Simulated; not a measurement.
CH$_{5}$BCaGe

```xyz
9

C    -0.3231    1.7570    0.3694
B    -1.5442    1.0884    0.9962
Ca   -1.2522   -0.4399    3.0498
Ge    0.4411    1.6105    2.3086
H    -1.6709   -0.1455    0.8372
H    -2.5520    1.6574    1.3809
H     0.7972   -0.0456    2.1302
H    -0.3598    2.8313    0.1510
H     0.3225    1.2058   -0.3215
```

Geometry: PBE0-D3(BJ)/def2-SVP.

The calculation used an electronic-structure code, isolated molecule in a Gaussian basis; Kohn-Sham density functional theory, functional PBE0.

> Predict the electron density and electron localisation function between the atoms.

Ge–B (2.44 Å): ρ is about 0.39 e/Å³ halfway; the ELF peaks at about 0.65 in the valence shell of B, 0.9 Å from its nucleus, and is about 0.50 at the midpoint.
Ca–B (2.58 Å): the density is about 0.22 e/Å³ at the midpoint; the ELF peaks at about 0.55 in the valence shell of B, 0.9 Å from its nucleus, and is about 0.15 at the midpoint.
Ca–Ge (2.76 Å): ρ at the midpoint is about 0.26 e/Å³; the ELF is about 0.35 at the midpoint.

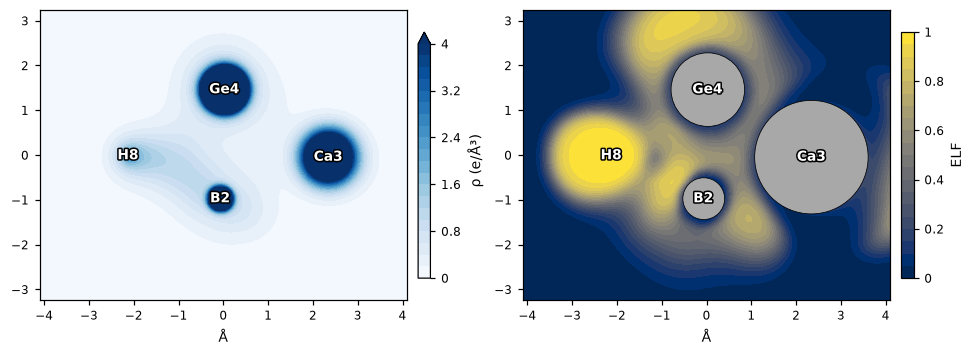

Computed electron density and electron localisation function on the plane of atoms B2, Ge4 and Ca3, in this order. Grey discs cover the atomic cores in the ELF map. 

Time and hardware: the run behind this (9 atoms in its input) took 8.1 s on 2 threads of Intel Xeon at 2.7 GHz. Command: `dft run input.yaml --threads 2 --pin off --max-ram 4350MiB --events-out events.jsonl --progress --plain --runs-dir runs`. The host was shared, and the program was a development build.
